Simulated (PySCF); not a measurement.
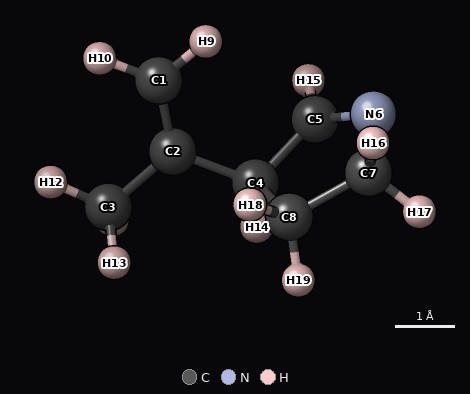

Figure 1. The structure as given in the input (ball-and-stick view, seen at a tilt; atoms are numbered from 1 in the order of the input).

# Excited-state calculation of C7H11N

- system: C7H11N, SMILES C=C(C)[C@H]1C=NCC1
- method: TDA B3LYP/STO-3G, vertical, gas phase, core orbitals frozen in the response (PySCF 2.14.0)

The geometry comes from this level: GFN2-xTB. It belongs to a series of runs on one base structure; here: B3LYP/STO-3G; 1 states, TDA; aux def2-qzvpp-jkfit; level_shift 0.3.

Input:
```
{"job": {"kind": "uv", "xc": "B3LYP", "basis": "STO-3G", "nstates": 1, "ntriplets": 5, "tda": true, "scf": {"aux": "def2-qzvpp-jkfit", "level_shift": 0.3}}, "charge": 0, "multiplicity": 1}
C     -1.155347     1.357626    -0.965703
C     -1.147740     0.187070    -0.347823
C     -2.371459    -0.414059     0.271730
C      0.120655    -0.614577    -0.191568
C      1.078878    -0.444293    -1.344829
N      2.246444    -0.075898    -1.063733
C      2.384654     0.102804     0.359624
C      0.994340    -0.149348     0.994678
H     -0.262377     1.775614    -1.399447
H     -2.054155     1.943134    -1.061363
H     -2.616856    -1.356899    -0.217300
H     -3.223659     0.254640     0.183464
H     -2.194602    -0.623188     1.326806
H     -0.134761    -1.675872    -0.099903
H      0.784279    -0.635575    -2.364310
H      2.760768     1.110788     0.547364
H      3.139501    -0.602898     0.716133
H      0.594751     0.770133     1.421030
H      1.046881    -0.899951     1.780762
```

The first line tells a small driver script what to run in PySCF; the rest is the geometry in Å.

Run as:
```bash
OMP_NUM_THREADS=1 python <driver script> task.json out
```

Output:
```
final grid: 148544 points
cycle   1  E = -323.9801128498  dE =  1.227e+00  |g| = 4.461e-01  |ddm| = 5.631e+00
cycle   2  E = -324.0096958029  dE = -2.958e-02  |g| = 3.934e-01  |ddm| = 9.393e-01
cycle   3  E = -324.0437965984  dE = -3.410e-02  |g| = 1.392e-01  |ddm| = 2.995e-01
cycle   4  E = -324.0485744226  dE = -4.778e-03  |g| = 4.226e-02  |ddm| = 1.177e-01
cycle   5  E = -324.0490950627  dE = -5.206e-04  |g| = 9.617e-03  |ddm| = 4.088e-02
cycle   6  E = -324.0491301381  dE = -3.508e-05  |g| = 3.305e-03  |ddm| = 1.110e-02
cycle   7  E = -324.0491351598  dE = -5.022e-06  |g| = 1.391e-03  |ddm| = 4.315e-03
cycle   8  E = -324.0491360361  dE = -8.764e-07  |g| = 7.016e-04  |ddm| = 1.841e-03
cycle   9  E = -324.0491362361  dE = -1.999e-07  |g| = 3.299e-04  |ddm| = 8.298e-04
cycle  10  E = -324.0491362788  dE = -4.274e-08  |g| = 1.568e-04  |ddm| = 3.814e-04
cycle  11  E = -324.0491362885  dE = -9.649e-09  |g| = 7.489e-05  |ddm| = 1.812e-04
cycle  12  E = -324.0491362907  dE = -2.205e-09  |g| = 3.589e-05  |ddm| = 8.768e-05
cycle  13  E = -324.0491362912  dE = -5.042e-10  |g| = 1.708e-05  |ddm| = 4.230e-05
level shift removed, Fock matrix diagonalised once more
converged SCF energy = -324.0491362912

Static polarisability (au): isotropic 40.789, principal 30.983 42.414 48.970

Singlet excitations
state   eV       nm        f      main configurations
  1   5.8233    212.9   0.00528   H->L 0.98

Triplet excitations (Tamm-Dancoff, eV): 4.4887 4.9042 5.4790 6.8911 7.2241
```

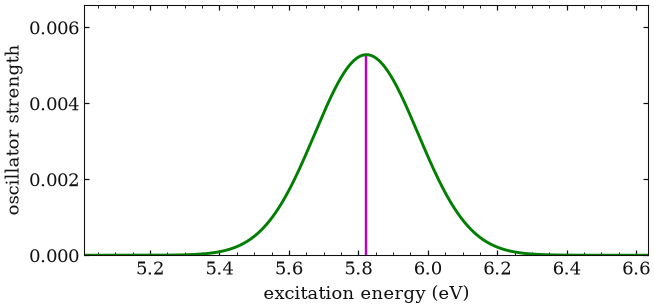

Figure 2. Computed excitations as sticks (degenerate states added up, dark ones marked on the axis), with a Gaussian envelope of 0.35 eV full width at half maximum, scaled to the tallest. Of the 1 states the lowest lies at 5.82 eV (f = 0.005); the strongest line is at 5.82 eV, or 213 nm (f = 0.005).

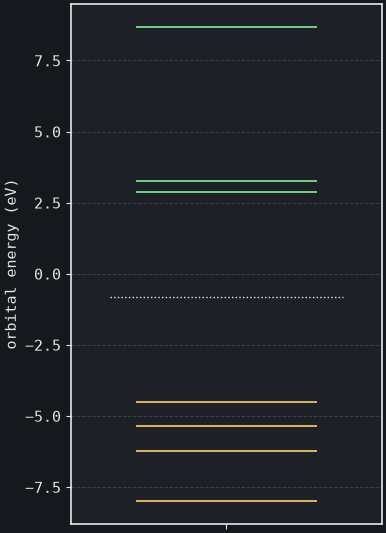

Figure 3. Orbital energies near the frontier; the dotted line parts filled from empty levels, and levels within 0.02 eV of each other stand side by side. Highest filled −4.49 eV, lowest empty 2.88 eV, 7.37 eV apart.

Results in brief:

- outcome: converged
- total energy: −324.049136 hartree
- HOMO: −4.49 eV
- LUMO: 2.88 eV
- dipole moment: 1.98 D
- mean polarisability: 40.79 a.u.
- lowest singlet excitation: 5.82 eV
- hardware: 1 CPU thread, shared host
- wall time: 18 s
- peak memory: 1.1 GiB

Remarks:

Settings chosen away from the usual ones: B3LYP/STO-3G; 1 states, TDA; aux def2-qzvpp-jkfit; level_shift 0.3.
